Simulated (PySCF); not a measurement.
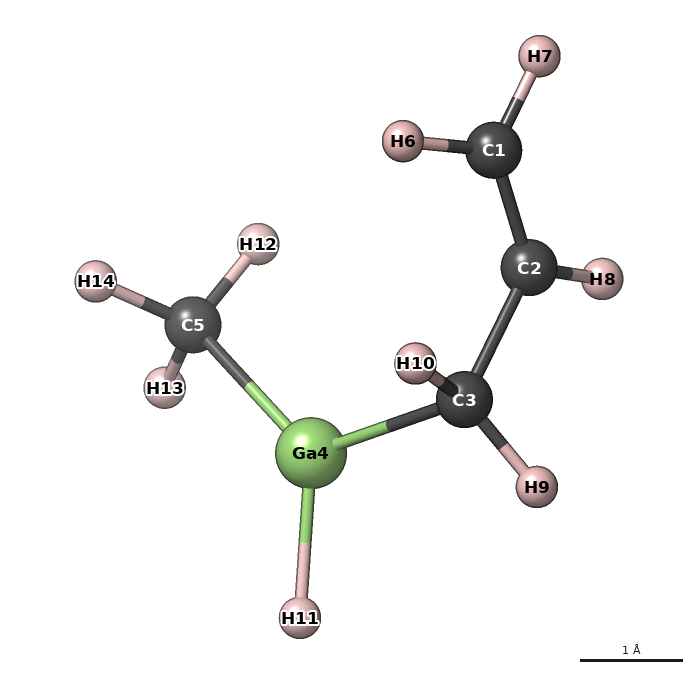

The view is orthographic, and the bar gives the scale. Geometry: a frame of a GFN2-xTB molecular-dynamics simulation, not a minimum.

Write Cartesian coordinates in Å in the frame of the picture: x to the right, y up, z towards the viewer, origin at the mean of the atomic positions.

```xyz
14
C4H9Ga
C    1.13   1.66   1.03
C    1.48   0.50   0.50
C    0.84  -0.80   1.02
Ga  -0.67  -1.33  -0.30
C   -1.84  -0.07  -1.54
H    0.24   1.74   1.58
H    1.58   2.58   0.82
H    2.20   0.39  -0.36
H    1.56  -1.67   0.93
H    0.36  -0.45   1.99
H   -0.78  -2.96  -0.28
H   -1.19   0.73  -1.93
H   -2.11  -0.69  -2.40
H   -2.79   0.36  -1.07
```

Timing: the PBE0/pcSseg-1 NMR shielding run behind this (14 atoms in its input) took 37 s of wall time on one thread (processor not recorded).
